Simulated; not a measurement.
| atom | x (Å) | y (Å) | z (Å) |
| --- | --- | --- | --- |
| B | -0.2602 | 0.3407 | -0.8657 |
| F | 0.8338 | 0.9453 | -0.2875 |
| H | -0.0377 | -0.6024 | -1.5902 |
| H | -1.3390 | 0.8363 | -0.6324 |
| H | 0.8147 | -0.2751 | 1.5214 |
| Cl | -0.0116 | -1.2448 | 1.8546 |

Not at a stationary point (largest force 1.0 eV/Å).

Level of theory: UKS PBE-D4/def2-SVPD.

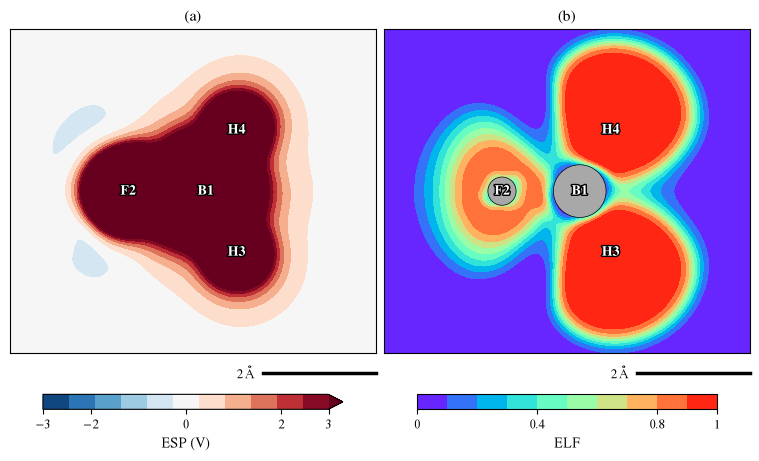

BFH₂···HCl. (a) electrostatic potential; (b) electron localisation function on the plane of atoms H3, B1 and H4. Grey discs cover the atomic cores in the ELF map.

Question: Read the bonding off the picture.

Answer:
- The plane passes through B, F and H nuclei.
- F2···H3 (2.20 Å): the ELF climbs to about 1 towards the hydrogen, whose own shell it is.
- B–F (1.38 Å): the ELF peaks at about 0.85 between the atoms (a shared but strongly polarised pair).
- B–H (1.21 Å): the ELF climbs to about 1 towards the hydrogen (a covalent bond by its length).
- The ELF also peaks beside F2, away from the bonds: lone-pair regions.
- Outside the dense part of the complex the potential is most negative (−0.4 V) near F2.

Run time: the PBE-D4/def2-SVPD relaxation behind this (6 atoms in its input) needed 11 s (wall time) on 2 threads of Arm Neoverse V2, with a peak memory of 0.17 GiB. Launch command: `dft run input.yaml --threads 2 --pin off --max-ram 3072MiB --backend cpu --events-out ev --progress --plain --runs-dir out`. The host was shared with other jobs. The program was a development build.
